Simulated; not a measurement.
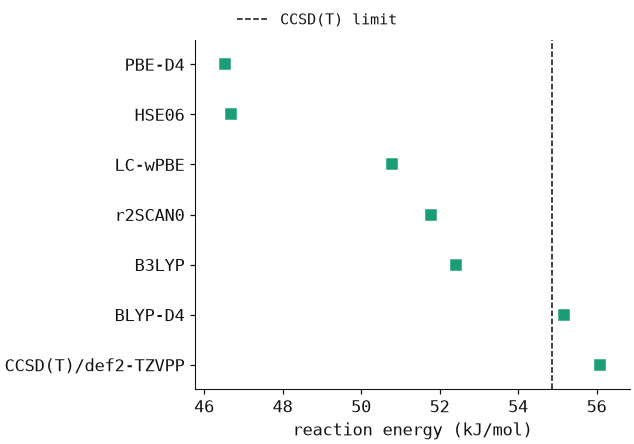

Electronic reaction energy of CH₆BClOSi (CB(Cl)O[SiH3]) + HCl (Cl) → CH₃BCl₂ (CB(Cl)Cl) + SiH₄O (O[SiH3]) (SMILES in brackets) at several levels (functionals in def2-TZVPP unless a basis is named), isolated molecules at PBE0-D4 triple-zeta geometries, minima by their frequencies, no zero-point or thermal terms. The line is frozen-core CCSD(T) at the basis limit (MP2 extrapolated from triple and quadruple zeta, plus CCSD(T) less MP2 in a smaller set). No dispersion term is added to HSE06, LC-wPBE, r2SCAN0 and B3LYP. The distance of CCSD(T)/def2-TZVPP to the limit includes basis error.

Q: Which level comes closest to the line (CCSD(T) limit), and which misses most?

A: Closest BLYP-D4 (55.2 kJ/mol), against 54.9 kJ/mol; farthest PBE-D4 (46.5 kJ/mol).

Q: What do zero-point energy and temperature add?

A: Zero-point change 5.9 kJ/mol; at 298.15 K and 1 bar the CCSD(T) limit plus thermal terms gives an enthalpy of reaction of 58.7 and a free energy of 51.2 kJ/mol (harmonic PBE0-D4 modes, ideal gas).

Note: one conformer of each flexible molecule.
